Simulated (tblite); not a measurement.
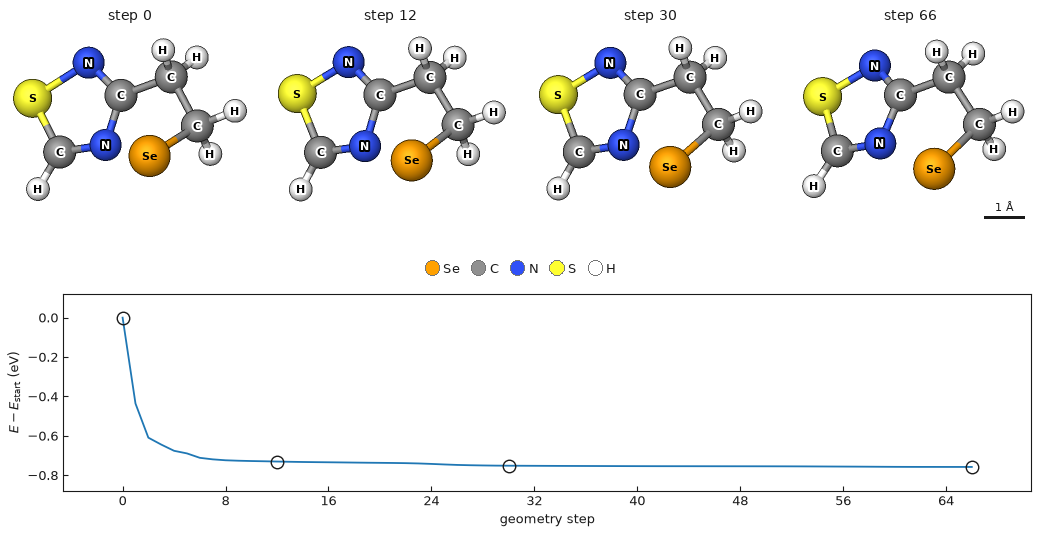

Frames of a relaxation of C$_{4}$H$_{5}$N$_{2}$SSe (multiplicity 2), marked on the history of the run. A ball-and-stick model, seen at a tilt.

Computed with tblite 0.8.0, GFN2-xTB geometry optimisation, gas phase. 

**What happens along the run?**

Over 66 geometry steps the energy falls by 0.758 eV. The largest move after the best rigid fit is that of the Se atom, 0.40 Å. By element the largest moves are Se 0.40 Å, H 0.33 Å, N 0.33 Å, S 0.31 Å, C 0.16 Å. Near-neighbour distances that change, for instance: N–S 1.802 → 1.632 Å, N–Se 2.775 → 2.613 Å, C–S 1.657 → 1.723 Å, C–N 1.338 → 1.292 Å. Bond angles that change, for instance: S–C–H 116.7° → 124.1°, Se–C–H 114.5° → 107.6°, C–C–H 104.8° → 110.9°. Cost: 0.46 s on 1 thread of Arm Neoverse V1, on a shared host. From step 0 to 12: the S atom moves most (0.18 Å), energy −0.730 eV. From step 12 to 30: the Se atom moves most (0.27 Å), energy −0.021 eV. From step 30 to 66: an N atom moves most (0.20 Å), energy −0.006 eV.

```csv
step,"E − E(0), eV"
0,0.0000
1,-0.4359
2,-0.6091
3,-0.6441
4,-0.6757
5,-0.6890
6,-0.7114
7,-0.7191
8,-0.7238
9,-0.7261
10,-0.7277
13,-0.7315
16,-0.7340
19,-0.7362
22,-0.7384
25,-0.7450
28,-0.7501
31,-0.7516
34,-0.7525
37,-0.7530
39,-0.7534
42,-0.7538
45,-0.7540
48,-0.7542
51,-0.7545
54,-0.7552
57,-0.7561
60,-0.7572
63,-0.7575
66,-0.7577
```
